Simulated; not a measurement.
**Geometry relaxation of AlCl2**

- system: AlCl2, multiplicity 2
- method: PBE0/def2-SVP, UKS

Figures and captions count atoms from 1; the log counts them from 0 in places.

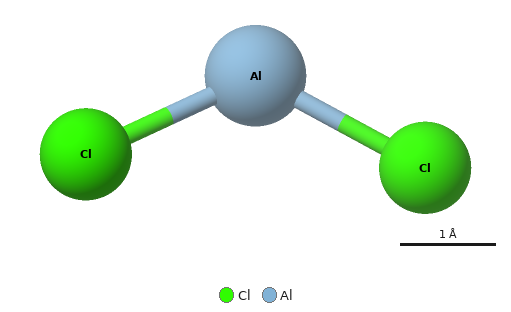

Fig. 1: The structure as given in the input (ball-and-stick view, seen at a tilt). Sticks mark near contacts. Bond lengths as drawn: Al–Cl 2.07 Å.

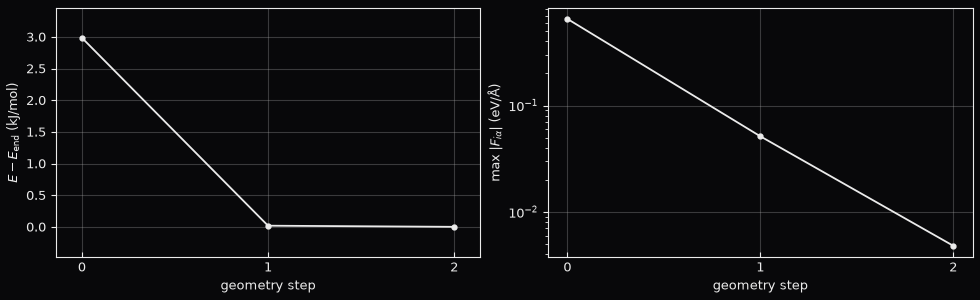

Fig. 2: Progress of the relaxation, step by step (the first geometry is step 0 here and step 1 in the log).

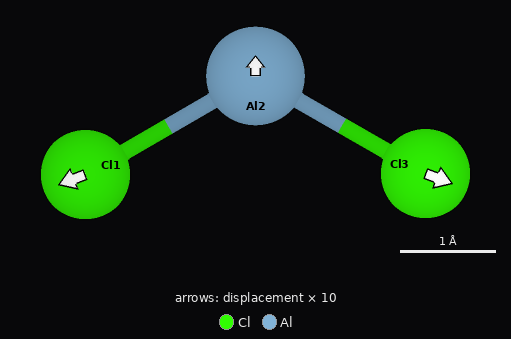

Fig. 3: The starting structure with the displacements as white arrows, magnified 10 times (ball-and-stick view, seen on its broad side). The two geometries are laid on each other by the best rigid fit. The largest moves after the best rigid fit, 0.031 Å, are those of Cl1 and Cl3. Largest moves by element: Cl 0.031 Å, Al 0.022 Å. Among the contacts that change: Al2–Cl3 2.069 → 2.111 Å. The energy falls by 2.99 kJ/mol in 2 geometry steps. The largest force component goes from 0.65 to 0.0048 eV/Å. (Atoms are counted from 1 in the order of the input.)

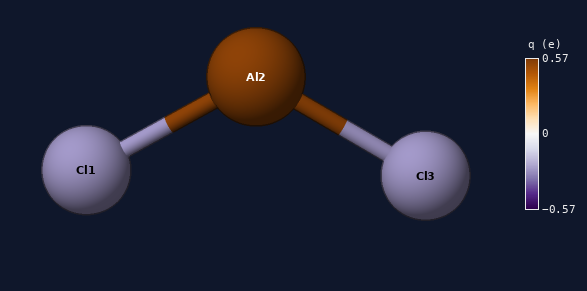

Fig. 4: Mulliken charges, as the colour of each atom (ball-and-stick view, seen at a tilt; atoms are numbered from 1 in the order of the input). By element: Cl −0.27 and Al +0.55 e.

The input and output of the run follow.

**Input**
```yaml
crystal:
  periodic: [false, false, false]
  atoms:
    - {symbol: Cl, position_ang: [-1.135050, -0.108440, 1.726210]}
    - {symbol: Al, position_ang: [0.000010, 0.000000, -0.000020]}
    - {symbol: Cl, position_ang: [-0.606920, 1.212480, -1.562570]}
basis:
  gaussian:
    orbitals: def2-SVP
magnetization:
  spin_polarized: true
  initial_magnetization: 1
hamiltonian:
  xc: pbe0
relax: {}
```

Run as:
```bash
dft run run.yaml --threads 1 --pin off --max-ram 3480MiB --events-out events.jsonl --progress --plain --runs-dir runs
```

**Log**
```
The last accepted step is kept in runs//last_step.txt (removed where the run ends without a failure and the disk answers)
Functional definition: PBE0
  name "PBE0"
  parameter a = 0.25
  parameter kappa = 0.804
  parameter beta = 0.06672455060314922
  exchange = (1 - a)*pbe_x(kappa = kappa, mu = beta*pi^2/3) + a*exact_x
  correlation = pbe_c(beta = beta)
511 factors; integrals over basis functions are off by at most 3.0e-4 eV
mean field evaluation 1: about -31622.8097 eV, gradient 1.1e1 eV
mean field evaluation 2: about -31622.8187 eV, gradient 1.2e1 eV
mean field evaluation 4: about -31623.5837 eV, gradient 3.3e-1 eV
mean field evaluation 8: about -31623.5868 eV, gradient 5.7e-3 eV
mean field -31623.58679320 eV, -1162.1453794133 hartree, gradient 1.9e-5 eV, S^2 0.751669; 0 other end points of the search recorded, 0 dependent functions left out
the calculation of the forces begins
reference -31623.58681739 eV, -1162.1453803020 hartree; 24, 23 occupied and 30, 31 virtual orbitals, 511 factors
relax step   1: F+E_penalty+E_count = -31623.58679320 eV  Δ(F+E_penalty+E_count) = +0.000e0 eV  max|allowed force component| = 6.523e-1 eV/Å  Δτ_max = 0.0000 Å  (25 SCF iters, accepted)
these checks for a lower state are left out or cut short: starts, cluster_reference, orbital_swaps, neighbouring_geometries, increment
511 factors; integrals over basis functions are off by at most 3.3e-4 eV
mean field evaluation 16: about -31623.6148 eV, gradient 1.2e-2 eV
mean field -31623.61755404 eV, -1162.1465098533 hartree, gradient 5.5e-5 eV, S^2 0.751817; 0 other end points of the search recorded, 0 dependent functions left out
the calculation of the forces begins
reference -31623.61757803 eV, -1162.1465107346 hartree; 24, 23 occupied and 30, 31 virtual orbitals, 511 factors
relax step   2: F+E_penalty+E_count = -31623.61755404 eV  Δ(F+E_penalty+E_count) = -3.076e-2 eV  max|allowed force component| = 5.143e-2 eV/Å  Δτ_max = 0.0301 Å  (24 SCF iters, accepted)
these checks for a lower state are left out or cut short: starts, cluster_reference, orbital_swaps, neighbouring_geometries, increment
511 factors; integrals over basis functions are off by at most 3.3e-4 eV
mean field -31623.61773979 eV, -1162.1465166793 hartree, gradient 8.9e-6 eV, S^2 0.751828; 0 other end points of the search recorded, 0 dependent functions left out
the calculation of the forces begins
reference -31623.61776375 eV, -1162.1465175598 hartree; 24, 23 occupied and 30, 31 virtual orbitals, 511 factors
relax step   3: F+E_penalty+E_count = -31623.61773979 eV  Δ(F+E_penalty+E_count) = -1.857e-4 eV  max|allowed force component| = 4.814e-3 eV/Å  Δτ_max = 0.0030 Å  (23 SCF iters, accepted)
511 factors; integrals over basis functions are off by at most 3.3e-4 eV
mean field evaluation 32: about -31623.6042 eV, gradient 1.2e0 eV
mean field -31623.61773979 eV, -1162.1465166793 hartree, gradient 8.9e-6 eV, S^2 0.751828; 1 other end points of the search recorded, 0 dependent functions left out
the calculation of the forces begins
reference -31623.61776375 eV, -1162.1465175598 hartree; 24, 23 occupied and 30, 31 virtual orbitals, 511 factors
Total energy: -31623.61776375 eV, -1162.1465175598 hartree
Atom 0 at    -1.148709    -0.113296     1.753930 Å, force    -0.003024    -0.000018     0.004069 eV/Å
Atom 1 at     0.018706    -0.011847    -0.001780 Å, force     0.004814    -0.003051    -0.000453 eV/Å
Atom 2 at    -0.611957     1.229183    -1.588530 Å, force    -0.001790     0.003069    -0.003617 eV/Å
Dipole moment:     0.272534    -0.172726    -0.025609 e Å
```

**Trajectory as extended XYZ (Å, eV, eV/Å), 3 frames, from step=1 to step=3**
```
3
Properties=species:S:1:pos:R:3:forces:R:3 step=1 energy=-31623.58679
Cl   -1.1350   -0.1084    1.7262   -0.4206  -0.0294   0.6187
Al    0.0000    0.0000    0.0000    0.6523  -0.4134  -0.0614
Cl   -0.6069    1.2125   -1.5626   -0.2317   0.4428  -0.5572
3
Properties=species:S:1:pos:R:3:forces:R:3 step=2 energy=-31623.61755
Cl   -1.1473   -0.1138    1.7531   -0.0320   0.0005   0.0417
Al    0.0162   -0.0102   -0.0015    0.0514  -0.0326  -0.0048
Cl   -0.6108    1.2281   -1.5880   -0.0194   0.0321  -0.0369
3
Properties=species:S:1:pos:R:3:forces:R:3 step=3 energy=-31623.61774
Cl   -1.1487   -0.1133    1.7539   -0.0030   0.0000   0.0041
Al    0.0187   -0.0118   -0.0018    0.0048  -0.0031  -0.0005
Cl   -0.6120    1.2292   -1.5885   -0.0018   0.0031  -0.0036
```

**Results in brief**

```csv
quantity,value
outcome,converged
total energy,−1162.146518 hartree
basis functions,54
largest force,0.006 eV/Å
⟨S²⟩,0.752
SCF solution under orbital rotations,stable
dipole moment,1.55 D
hardware,"1 thread of Intel Xeon (Granite Rapids), 96 GiB of memory available, shared host"
wall time,5.1 s
peak memory,0.15 GiB
```
